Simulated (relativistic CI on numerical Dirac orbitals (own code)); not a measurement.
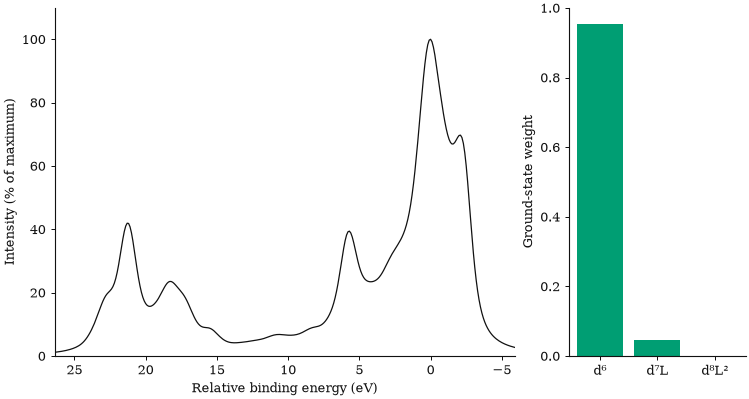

3p photoemission of nominal Fe²⁺ (d⁶) with Δ = 6.5, U_dd = 6.6, U_pd = 7.7, 10Dq = 0.75 (ligand 1.5), V(eg) = 1.15, V(t2g) = −0.58 eV, final-state hopping scaled by 0.8. Charge-transfer multiplet model of a cubic metal–ligand cluster, up to 2 ligand holes (L), atomic integrals computed for Dirac–Coulomb–Breit ions and scaled by 0.9, 20 K, Voigt broadening (Lorentzian 0.9 eV, Gaussian 0.8 eV). Energies are counted from the highest peak in the lower part of the range.

Question: Describe the spectrum and the ground state.

Answer: The main maxima lie at −2.1 eV (70), 0.0 eV (100), 5.7 eV (39), 18.3 eV (24) and 21.3 eV (42), heights in % of the largest. The ground state is 95 % d⁶ and 5 % d⁷L, with 6.05 d electrons and S = 2.00.
